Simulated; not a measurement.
# Layer-resolved density of states of NaNbO₃ (001), NaO below and NbO₂ above, 4 units

The density of states of NaNbO₃ (001), NaO below and NbO₂ above, 4 units, projected onto the atoms of each layer (PBEsol, 8 × 8 k-points in the plane). Symbols along the top name the layers, the dashed line is the valence edge. The brightest or darkest 1 % of values share one colour.

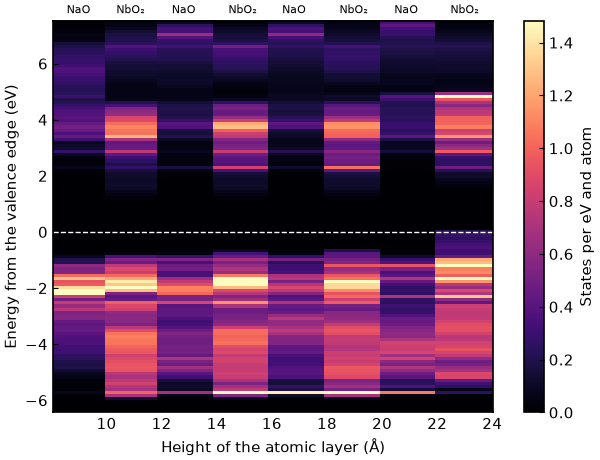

On this mesh of k-points the gap is 0.99 eV, and no layer has states in it. In the top 1 eV of the valence band the NbO₂ layer at 23.0 Å has the most states per atom (0.40 per eV), in the lowest 1 eV of the conduction band the NbO₂ layers at 10.9, 14.9 and 19.0 Å (0.08).

Unless a measurement is named, the values are calculated.

The run (relaxation of atoms and DOS, PBEsol, NaNbO3, 20 atoms, k-mesh 8×8×1, cutoff 420 eV) took 6.1 min on 4 threads of Arm Neoverse V2, shared host.
